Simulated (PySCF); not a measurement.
**HBS (hydrogen boron sulfide): FCI/STO-6G**

Aim: the vertical singlet–triplet gap of HBS (hydrogen boron sulfide) at FCI/STO-6G, from 2 runs. Input form: a Python script.

The calculation is run with PySCF 2.14.0.

29 further runs of the same task are left out: 15 that didn't finish, 14 set aside as unsound or not needed.

## (1) The structure to begin with

HBS has 3 atoms, charge 0, and is taken as a singlet. SMILES: `B=S`. Geometry: relaxed at GFN2-xTB.

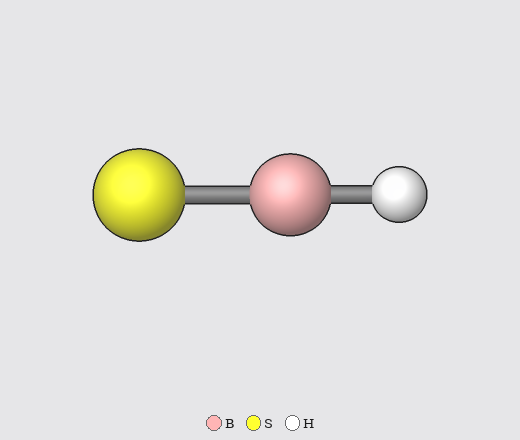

Viewed from a chosen angle; boron pink, sulfur yellow, hydrogen white.

## (2) The energy at FCI/STO-6G

Input file job.py:

```python
# hydrogen boron sulfide
from pyscf import gto, scf, mcscf
from pyscf import fci

mol = gto.Mole()
mol.atom = 'B -0.041030 -0.016100 0.142540; S 0.395320 0.146510 -1.379660; H -0.354300 -0.130410 1.237110'
mol.max_memory = 1860
mol.verbose = 4
mol.basis = 'sto-6g'
mol.build()

calc0 = scf.RHF(mol)
calc0.conv_tol = 1e-10
calc0.kernel()
if not calc0.converged:
    calc0 = calc0.newton().run(calc0.mo_coeff, calc0.mo_occ)

cas = mcscf.CASCI(calc0, calc0.mo_coeff.shape[-1] - 6, (mol.nelec[0] - 6, mol.nelec[1] - 6))  # full CI above the frozen core
cas.fcisolver = fci.direct_spin0.FCI(mol)  # even spin states alone
cas.kernel()
print('<S^2> = %.4f' % cas.fcisolver.spin_square(cas.ci, cas.ncas, cas.nelecas)[0])
e_tot = cas.e_tot
print('E(%s) = %.9f' % ('FCI', e_tot))
```

On the command line:

```
$ OMP_NUM_THREADS=1 python job.py
```

Output:

```text
PySCF version 2.14.0

[INPUT] num. atoms = 3
[INPUT] num. electrons = 22
[INPUT] charge = 0
[INPUT] spin (= nelec alpha-beta = 2S) = 0
[INPUT] symmetry False subgroup None
[INPUT] Mole.unit = angstrom
[INPUT] Symbol           X                Y                Z      unit          X                Y                Z       unit  Magmom
[INPUT]  1 B     -0.041030000000  -0.016100000000   0.142540000000 AA   -0.077535462891  -0.030424590605   0.269361561796 Bohr   0.0
[INPUT]  2 S      0.395320000000   0.146510000000  -1.379660000000 AA    0.747046531563   0.276863774510  -2.607179545017 Bohr   0.0
[INPUT]  3 H     -0.354300000000  -0.130410000000   1.237110000000 AA   -0.669529965933  -0.246439183905   2.337799085961 Bohr   0.0

nuclear repulsion = 32.0014586742696
number of shells = 9
number of NR pGTOs = 90
number of NR cGTOs = 15
basis = sto-6g
ecp = {}

******** <class 'pyscf.scf.hf.RHF'> ********
method = RHF
initial guess = minao
damping factor = 0
level_shift factor = 0
DIIS = <class 'pyscf.scf.diis.CDIIS'>
diis_start_cycle = 1
diis_space = 8
diis_damp = 0
SCF conv_tol = 1e-10
SCF conv_tol_grad = None
SCF max_cycles = 50
direct_scf = True
direct_scf_tol = 1e-13
Set gradient conv threshold to 1e-05
Initial guess from minao.
init E= -421.284717550147
  HOMO = -0.302148001816117  LUMO = 0.180085262083334  gap/eV = 13.12224
cycle= 1 E= -421.267364065235  delta_E= 0.0174  |g|= 0.465  |ddm|= 2.16
  HOMO = -0.251338614291615  LUMO = 0.228240422483196  gap/eV = 13.05001
cycle= 2 E= -421.295938183978  delta_E= -0.0286  |g|= 0.454  |ddm|= 1.32
  HOMO = -0.286221550811799  LUMO = 0.27975211976699  gap/eV = 15.40093
cycle= 3 E= -421.365355877712  delta_E= -0.0694  |g|= 0.0268  |ddm|= 0.617
  HOMO = -0.296541829465029  LUMO = 0.284673692687574  gap/eV = 15.81568
cycle= 4 E= -421.365800900659  delta_E= -0.000445  |g|= 0.00353  |ddm|= 0.0753
  HOMO = -0.294134381749727  LUMO = 0.282711282910827  gap/eV = 15.69677
cycle= 5 E= -421.365811939523  delta_E= -1.1e-05  |g|= 0.00159  |ddm|= 0.0125
  HOMO = -0.294505572685646  LUMO = 0.283213335247023  gap/eV = 15.72053
cycle= 6 E= -421.365813119038  delta_E= -1.18e-06  |g|= 0.000464  |ddm|= 0.00389
  HOMO = -0.29467968903522  LUMO = 0.283329484916655  gap/eV = 15.72843
cycle= 7 E= -421.365813211321  delta_E= -9.23e-08  |g|= 1.24e-05  |ddm|= 0.00134
  HOMO = -0.294676261199478  LUMO = 0.283324968642018  gap/eV = 15.72821
cycle= 8 E= -421.365813211396  delta_E= -7.46e-11  |g|= 4.99e-07  |ddm|= 3.92e-05
  HOMO = -0.294675979046592  LUMO = 0.283324936617808  gap/eV = 15.72821
Extra cycle  E= -421.365813211396  delta_E= 1.14e-13  |g|= 1.37e-07  |ddm|= 1.16e-06
converged SCF energy = -421.365813211396

******** <class 'pyscf.mcscf.casci.CASCI'> ********
CAS (5e+5e, 9o), ncore = 6, nvir = 0
natorb = False
canonicalization = True
sorting_mo_energy = False
******** <class 'pyscf.fci.direct_spin0.FCISolver'> ********
max. cycles = 100
conv_tol = 1e-10
davidson only = False
linear dependence = 1e-14
level shift = 0.001
max iter space = 12
nroots = 1
pspace_size = 400
spin = None
Density matrix diagonal elements [1.99060014 1.97658424 1.97795382 1.92571402 1.92571382 0.07736766
 0.07736735 0.03299185 0.01570711]
CASCI converged
CASCI E = -421.485119809275  E(CI) = -21.6526379576795  S^2 = 0.0000000
<S^2> = 0.0000
E(FCI) = -421.485119809
```

Run time: 1 s. Hardware: 1 thread of Arm Neoverse V1, shared host; peak memory 0.12 GiB.

## (3) The triplet

Input file run.py:

```python
from pyscf import gto, scf, mcscf

molecule = gto.Mole()
molecule.atom = [
    ('B', (-0.041030, -0.016100, 0.142540)),
    ('S', (0.395320, 0.146510, -1.379660)),
    ('H', (-0.354300, -0.130410, 1.237110)),
]
molecule.spin = 2
molecule.basis = 'sto-6g'
molecule.verbose = 3
molecule.max_memory = 1860
molecule.build()

hf = scf.ROHF(molecule)
hf.conv_tol = 1e-10
hf.kernel()
if not hf.converged:
    hf = hf.newton().run(hf.mo_coeff, hf.mo_occ)

cas = mcscf.CASCI(hf, hf.mo_coeff.shape[-1] - 6, (molecule.nelec[0] - 6, molecule.nelec[1] - 6))  # full CI above the frozen core
cas.fix_spin_(ss=2.0)
cas.kernel()
energy = cas.e_tot
print('E = %.10f Eh' % energy)
```

On the command line:

```
$ OMP_NUM_THREADS=1 python run.py
```

Output:

```text
converged SCF energy = -421.218407090597
CASCI E = -421.294497271879  E(CI) = -21.4624825926247  S^2 = 2.0000000
E = -421.2944972719 Eh
```

Wall time 1.1 s (1 thread of Arm Neoverse V1, shared host); peak memory 0.12 GiB.

## (4) What came out

Level: FCI/STO-6G, 6 core orbitals frozen.

```
                                            quantity          value
                               singlet: total energy  -421.48512 Eh
       singlet: dipole moment (Hartree–Fock density)         0.92 D
        singlet: HOMO energy (Hartree–Fock orbitals)       -8.02 eV
        singlet: LUMO energy (Hartree–Fock orbitals)        7.71 eV
      singlet: HOMO–LUMO gap (Hartree–Fock orbitals)       15.73 eV
singlet: correlation energy (6 core orbitals frozen)     -119.3 mEh
                               triplet: total energy  -421.29450 Eh
       triplet: dipole moment (Hartree–Fock density)         0.62 D
triplet: correlation energy (6 core orbitals frozen)      -76.1 mEh
    vertical energy of the triplet above the singlet       5.187 eV
```

In words: At this shape the triplet lies 5.19 eV (500 kJ/mol) above the singlet. In a minimal basis such a difference can be off by several eV, whatever the method. Mulliken charges (triplet) of the mean-field density run from -0.10 on B1 to +0.15 on S2.
